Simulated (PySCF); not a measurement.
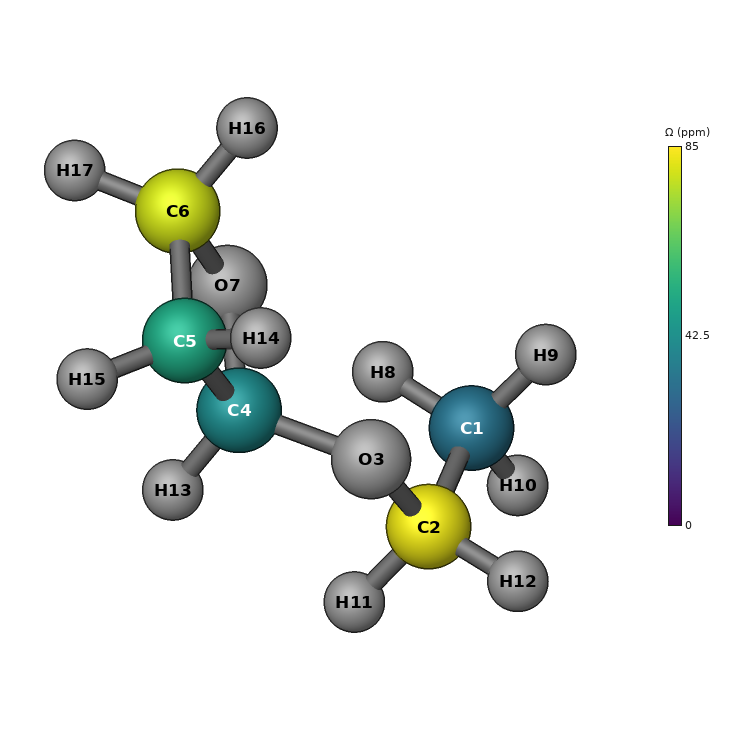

The C atoms are coloured by the span of their shielding tensor. Geometry: an end point of a reaction path computed with GFN2-xTB. Level of theory: GIAO PBE0/pcSseg-1 NMR shielding, non-relativistic, gas phase (PySCF 2.14.0). Principal shieldings σ11 ≤ σ22 ≤ σ33, span Ω = σ33 − σ11, skew κ = 3(σiso − σ22)/Ω.

Give the shielding tensors of the C atoms.

| atom | σ11 | σ22 | σ33 | σiso | Ω | κ |
| --- | --- | --- | --- | --- | --- | --- |
| C1 | 150.2 | 166.9 | 183.0 | 166.7 | 32.9 | −0.02 |
| C2 | 83.2 | 95.4 | 165.9 | 114.8 | 82.7 | 0.70 |
| C4 | 51.6 | 83.1 | 92.6 | 75.8 | 41.0 | −0.54 |
| C5 | 131.3 | 147.0 | 182.6 | 153.6 | 51.3 | 0.39 |
| C6 | 90.2 | 99.3 | 169.0 | 119.5 | 78.8 | 0.77 |

Shieldings and span in ppm.

The PBE0/pcSseg-1 NMR shielding run behind this (17 atoms in its input) took 38 s of wall time on one thread of Arm Neoverse N1, with a peak memory of 0.76 GiB. The host was shared, so the time is rough.
